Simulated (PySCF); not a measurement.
**H3NO (hydroxylamine): density, localisation and related maps**

Input file:

```
{"job": {"kind": "nmr", "xc": "PBE0", "basis": "pcSseg-2"}, "charge": 0, "multiplicity": 1}
N     -0.484913     0.133414    -0.230162
O      0.892755    -0.204046    -0.327159
H     -0.588370     0.516992     0.704909
H     -0.967607    -0.760352    -0.221821
H      1.176460     0.278751    -1.107338
```

Run with:

```sh
OMP_NUM_THREADS=1 python probes_run.py task.json out
```

Geometry: PBE0-D3(BJ)/def2-TZVP.

Level of theory: PySCF 2.14.0, PBE0/pcSseg-2, SCF density, gas phase, non-relativistic.

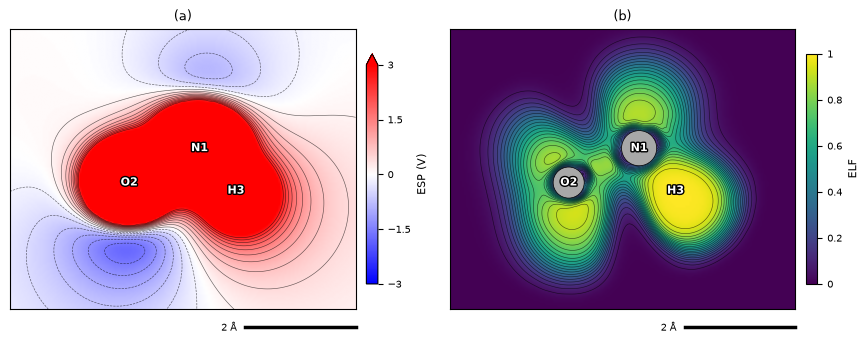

Figure 1. (a) molecular electrostatic potential; (b) ELF on the plane of atoms O2, N1 and H3. Grey discs cover the atomic cores in the ELF map.

Q: Interpret the plot.

A: Atoms in the plane: N, O and H. N–O (1.42 Å): the ELF peaks at about 0.85 between the atoms: a shared electron pair. N–H (1.02 Å): the ELF climbs to about 1 towards the hydrogen, as it does in any bond to H; an ordinary covalent bond to hydrogen. The ELF also peaks beside O2, away from the bonds: lone-pair regions. In this plane, outside the dense part of the molecule, the potential is most negative (−1.8 V) near O2.

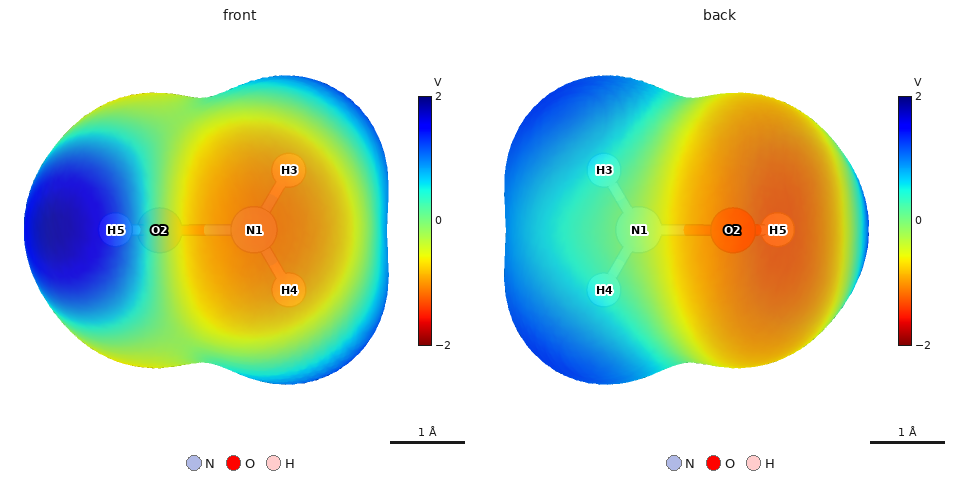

Figure 2. The electrostatic potential painted on the density surface at 0.001 e/bohr³, seen from the front and from behind; the colour scale runs from red (negative) to blue (positive).

Q: Describe the electrostatic potential map.

A: The most negative region (about −1.2 V) lies over O2, the most positive (about +1.7 V) over H5. O2 is a likely acceptor of a hydrogen bond.

Time and hardware: the PBE0/pcSseg-2 NMR shielding run behind this (5 atoms in its input) took 7 s of wall time on one thread of Arm Neoverse N1, with a peak memory of 0.39 GiB. The host was shared, so the time is rough.
